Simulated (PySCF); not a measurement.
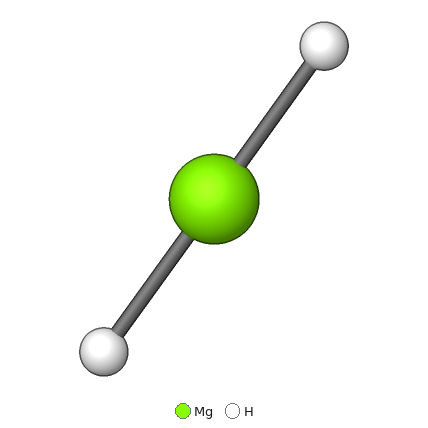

The geometry was computed by an optimisation with GFN2-xTB. No frequency run is at hand to confirm it as a minimum. Properties computed with CAM-B3LYP/def2-SVPD, gas phase (PySCF 2.14.0). Excitations: vertical, linear response.

What is the brightest of the 8 lowest singlets?

7.97 eV.

Estimate the lowest vertical singlet excitation.

5.43 eV.

Estimate the mean static polarisability.

31.2 bohr³.

Estimate the HOMO–LUMO gap.

8.64 eV.

The geometry is semi-empirical. Around Mg such bond lengths and angles can be off by a tenth of an ångström or more and by several degrees, and values that hang on the shape move with them.

Timing: the TDDFT CAM-B3LYP/def2-SVPD run behind this (3 atoms in its input) took 0.8 s of wall time on one thread (processor not recorded).
